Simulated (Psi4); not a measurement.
## Geometry relaxation of SiHCl₂OF (part 1 of 2)

SiHCl₂OF, SMILES O[Si](F)(Cl)Cl, computed with PBE0/def2-TZVP, RKS, dispersion D4 (Psi4 1.11).

The geometry comes from this level: PBE0-D4/def2-TZVP.

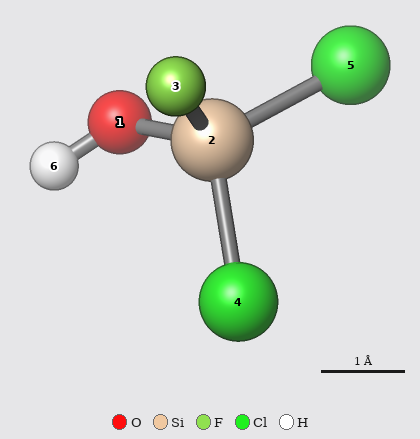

**Figure 1.** The input geometry (ball-and-stick view, seen at a tilt; atoms are numbered from 1 in the order of the input). Bond lengths as drawn: Cl–Si 2.01 to 2.03 Å, F–Si 1.58 Å, H–O 0.96 Å and O–Si 1.61 Å.

**Input (input.dat)**
```
memory 1600 mb

molecule {
  0 1
  O     -0.95941395     0.85736874     2.12121757
  Si     0.41479488     0.02532233    -0.46751824
  F      2.99181440    -1.37326397     0.08390384
  Cl    -1.74100468    -2.40543238    -2.49368259
  Cl     1.16785075     3.18210982    -2.44625047
  H     -1.79448393    -0.40723598     3.11521352
  units au
}

set globals {
  basis        def2-TZVP
  reference    rks
  geom_maxiter 60
}

energy_value = optimize("pbe0-d4")
```

Run on 1 thread of Intel Xeon @ 2.90GHz (Ice Lake), 64 GiB of memory available, shared host.

Launch command:
```bash
psi4 -n 1 input.dat output.dat
```

**What the program printed**
```
Psi4 1.11 release

gradient() will perform analytic gradient computation.

   => Loading Basis Set <=

    Name: DEF2-TZVP
    Role: ORBITAL
    Keyword: BASIS

   => PBE0-D4(BJ,EEQ)ATM: Empirical Dispersion <=

        a1 =       0.400856
        a2 =       5.029288
       alp =      16.000000
        s6 =       1.000000
        s8 =       1.200655
        s9 =       1.000000
        ga =       3.000000
        gc =       2.000000
        wf =       6.000000

         ---------------------------------------------------------
                                   SCF
                              RKS Reference
                        1 Threads,   1525 MiB Core
         ---------------------------------------------------------

  ==> Geometry <==

    Molecular point group: c1
    Full point group: C1

    Geometry (in Bohr), charge = 0, multiplicity = 1:

       Center              X                  Y                   Z               Mass
    ------------   -----------------  -----------------  -----------------  -----------------
         O           -1.192751484200     0.744751278708     3.220126135001    15.994914619570
         SI           0.181457345800    -0.087295131292     0.631390325001    27.976926534650
         F            2.758476865800    -1.485881431292     1.182812405001    18.998403162730
         CL          -1.974342214200    -2.518049841292    -1.394774024999    34.968852682000
         CL           0.934513215800     3.069492358708    -1.347341904999    34.968852682000
         H           -2.027821464200    -0.519853441292     4.214122085001     1.007825032230

  Running in c1 symmetry.

  Rotational constants: A =      0.10056  B =      0.06536  C =      0.05627 [cm^-1]
  Rotational constants: A =   3014.69678  B =   1959.58943  C =   1686.97089 [MHz]
  Nuclear repulsion =  382.547113833674928

  Charge       = 0
  Multiplicity = 1
  Electrons    = 66
  Nalpha       = 33
  Nbeta        = 33

  ==> Algorithm <==

  SCF Algorithm Type is DF.
  DIIS enabled.
  MOM disabled.
  Fractional occupation disabled.
  Guess Type is SAD.
  Energy threshold   = 1.00e-08
  Density threshold  = 1.00e-08
  Integral threshold = 1.00e-12

  ==> Primary Basis <==

  Basis Set: DEF2-TZVP
    Blend: DEF2-TZVP
    Number of shells: 65
    Number of basis functions: 179
    Number of Cartesian functions: 204
    Spherical Harmonics?: true
    Max angular momentum: 3

  ==> DFT Potential <==

   => LibXC <=

    Version 7.1.2

   => Composite Functional: PBE0-D4BJEEQATM <=

    PBE0-d4bjeeqatm Hyb-GGA Exchange-Correlation Functional

    Deriv               =              1
    GGA                 =           TRUE
    Meta                =          FALSE

    Exchange Hybrid     =           TRUE
    MP2 Hybrid          =          FALSE

   => Exchange Functionals <=

    0.7500   Perdew, Burke & Ernzerhof

   => Exact (HF) Exchange <=

    0.2500               HF

   => Correlation Functionals <=

    1.0000   Perdew, Burke & Ernzerhof

   => LibXC Density Thresholds  <==

    XC_HYB_GGA_XC_PBEH:  1.00E-15

   => Molecular Quadrature <=

    Radial Scheme          =       TREUTLER
    Pruning Scheme         =           NONE
    Nuclear Scheme         =       TREUTLER

    Blocking Scheme        =         OCTREE
    BS radius alpha        =              1
    Pruning alpha          =              1
    Radial Points          =             75
    Spherical Points       =            302
    Total Points           =         128784
    Total Blocks           =           1026
    Max Points             =            256
    Max Functions          =            165
    Weights Tolerance      =       1.00E-15

   => Loading Basis Set <=

    Name: (DEF2-TZVP AUX)
    Role: JKFIT
    Keyword: DF_BASIS_SCF

  ==> Integral Setup <==

  DFHelper Memory: AOs need 0.134 GiB; user supplied 0.664 GiB.
  SCF_SUBTYPE=INCORE selected. In-core MEM_DF algorithm will be used.
  Using in-core AOs.

  ==> MemDFJK: Density-Fitted J/K Matrices <==

    J tasked:                   Yes
    K tasked:                   Yes
    wK tasked:                   No
    Memory [MiB]:               680
    Algorithm:                 Core
    Schwarz Cutoff:           1E-12
    Mask sparsity (%):       5.6615
    Fitting Condition:        1E-10

   => Auxiliary Basis Set <=

  Basis Set: (DEF2-TZVP AUX)
    Blend: DEF2-UNIVERSAL-JKFIT
    Number of shells: 170
    Number of basis functions: 556
    Number of Cartesian functions: 671
    Spherical Harmonics?: true
    Max angular momentum: 4

  Cached 100.0% of DFT collocation blocks in 0.453 [GiB].

  Minimum eigenvalue in the overlap matrix is 2.7735904524E-03.
  Reciprocal condition number of the overlap matrix is 5.0860800237E-04.
    Using symmetric orthogonalization.

  ==> Pre-Iterations <==

  SCF Guess: Superposition of Atomic Densities via on-the-fly atomic UHF (no occupation information).

   -------------------------
    Irrep   Nso     Nmo
   -------------------------
     A        179     179
   -------------------------
    Total     179     179
   -------------------------

  ==> Iterations <==

                           Total Energy        Delta E     RMS |[F,P]|

   @DF-RKS iter SAD: -1385.03365237152593   -1.38503e+03   0.00000e+00
   @DF-RKS iter   1: -1385.11061426050514   -7.69619e-02   4.67660e-03 ADIIS/DIIS
   @DF-RKS iter   2: -1384.87223526193520    2.38379e-01   6.33323e-03 ADIIS/DIIS
   @DF-RKS iter   3: -1385.31369918445716   -4.41464e-01   8.45388e-04 ADIIS/DIIS
   @DF-RKS iter   4: -1385.32109075862445   -7.39157e-03   1.72024e-04 ADIIS/DIIS
   @DF-RKS iter   5: -1385.32129151558252   -2.00757e-04   9.42775e-05 DIIS
   @DF-RKS iter   6: -1385.32137148915740   -7.99736e-05   1.60944e-05 DIIS
   @DF-RKS iter   7: -1385.32137413092391   -2.64177e-06   2.33693e-06 DIIS
   @DF-RKS iter   8: -1385.32137419367382   -6.27499e-08   9.39453e-07 DIIS
   @DF-RKS iter   9: -1385.32137420674417   -1.30703e-08   1.97113e-07 DIIS
   @DF-RKS iter  10: -1385.32137420726349   -5.19321e-10   7.09604e-08 DIIS
   @DF-RKS iter  11: -1385.32137420733829   -7.48059e-11   1.01153e-08 DIIS
   @DF-RKS iter  12: -1385.32137420733920   -9.09495e-13   3.18456e-09 DIIS
  Energy and wave function converged.

  ==> Post-Iterations <==

   Electrons on quadrature grid:
      Ntotal   =   65.9999718801 ; deviation = -2.812e-05

    Orbital Energies [Eh]
    ---------------------

    Doubly Occupied:

       1A   -101.721181     2A   -101.720269     3A    -66.362998
       4A    -24.786084     5A    -19.246917     6A     -9.548943
       7A     -9.548082     8A     -7.280616     9A     -7.279877
      10A     -7.275807    11A     -7.275626    12A     -7.274824
      13A     -7.274751    14A     -5.431652    15A     -3.767064
      16A     -3.766649    17A     -3.765471    18A     -1.247948
      19A     -1.077327    20A     -0.885161    21A     -0.863953
      22A     -0.618765    23A     -0.557234    24A     -0.500931
      25A     -0.498264    26A     -0.471693    27A     -0.438811
      28A     -0.411482    29A     -0.401925    30A     -0.383431
      31A     -0.365065    32A     -0.359552    33A     -0.352379

    Virtual:

      34A      0.006705    35A      0.035274    36A      0.057039
      37A      0.079741    38A      0.095193    39A      0.131860
      40A      0.153524    41A      0.172638    42A      0.192694
      43A      0.219536    44A      0.226015    45A      0.270142
      46A      0.292347    47A      0.325431    48A      0.341866
      49A      0.347244    50A      0.358714    51A      0.365436
      52A      0.388694    53A      0.408806    54A      0.423176
      55A      0.423791    56A      0.455092    57A      0.492347
      58A      0.509526    59A      0.542801    60A      0.550688
      61A      0.564672    62A      0.588501    63A      0.604214
      64A      0.637513    65A      0.655848    66A      0.675951
      67A      0.699378    68A      0.717267    69A      0.733436
      70A      0.759068    71A      0.765173    72A      0.915208
      73A      0.926538    74A      0.981054    75A      1.004989
      76A      1.039641    77A      1.069886    78A      1.079347
      79A      1.117764    80A      1.145712    81A      1.158933
      82A      1.195525    83A      1.223114    84A      1.269930
      85A      1.321207    86A      1.363827    87A      1.419057
      88A      1.535388    89A      1.554480    90A      1.603533
      91A      1.615849    92A      1.682309    93A      1.757762
      94A      1.764880    95A      1.773584    96A      1.818309
      97A      1.841986    98A      1.854138    99A      1.868718
     100A      1.881970   101A      1.903054   102A      1.912596
     103A      1.926371   104A      1.954966   105A      2.002576
     106A      2.048952   107A      2.064553   108A      2.070632
     109A      2.071203   110A      2.089420   111A      2.095101
     112A      2.128192   113A      2.183204   114A      2.208496
     115A      2.211155   116A      2.223142   117A      2.226786
     118A      2.252376   119A      2.254011   120A      2.269000
     121A      2.313579   122A      2.360847   123A      2.459839
     124A      2.517309   125A      2.561960   126A      2.579115
     127A      2.604135   128A      2.623725   129A      2.631347
     130A      2.638545   131A      2.736613   132A      2.771679
     133A      2.800620   134A      2.927533   135A      2.988839
     136A      3.346939   137A      3.353895   138A      3.408761
     139A      3.736891   140A      3.833373   141A      4.073655
     142A      5.126244   143A      5.133679   144A      5.184154
     145A      5.224075   146A      5.403954   147A      5.436787
     148A      6.189247   149A      6.274128   150A      6.302016
     151A      6.392145   152A      6.493368   153A      6.551447
     154A      6.581101   155A      6.808307   156A      6.863262
     157A      6.867197   158A      6.887959   159A      6.906901
     160A      6.940463   161A      6.969695   162A      7.026511
     163A      7.246617   164A      8.349216   165A      8.353143
     166A      8.603575   167A      8.619128   168A      8.791069
     169A     10.765359   170A     10.770283   171A     10.774492
     172A     10.783036   173A     10.810633   174A     11.118310
     175A     11.786192   176A     24.860224   177A     24.998526
     178A     43.540469   179A     57.015901

    Final Occupation by Irrep:
              A
    DOCC [    33 ]
    NA   [    33 ]
    NB   [    33 ]

  @DF-RKS Final Energy: -1385.32137420733920

   => Energetics <=

    Nuclear Repulsion Energy =            382.5471138336749277
    One-Electron Energy =               -2678.5734368516450559
    Two-Electron Energy =                 983.6258419505912798
    DFT Exchange-Correlation Energy =     -72.9148966086057300
    Empirical Dispersion Energy =          -0.0059965313543976
    VV10 Nonlocal Energy =                  0.0000000000000000
    Total Energy =                      -1385.3213742073392041

Computation Completed

Properties will be evaluated at   0.000000,   0.000000,   0.000000 [a0]
```

Timing: the Psi4 run behind this (6 atoms in its input) took 16 s (wall time) on one thread of Intel Xeon Platinum 8375C (Ice Lake). The machine was shared with other jobs.
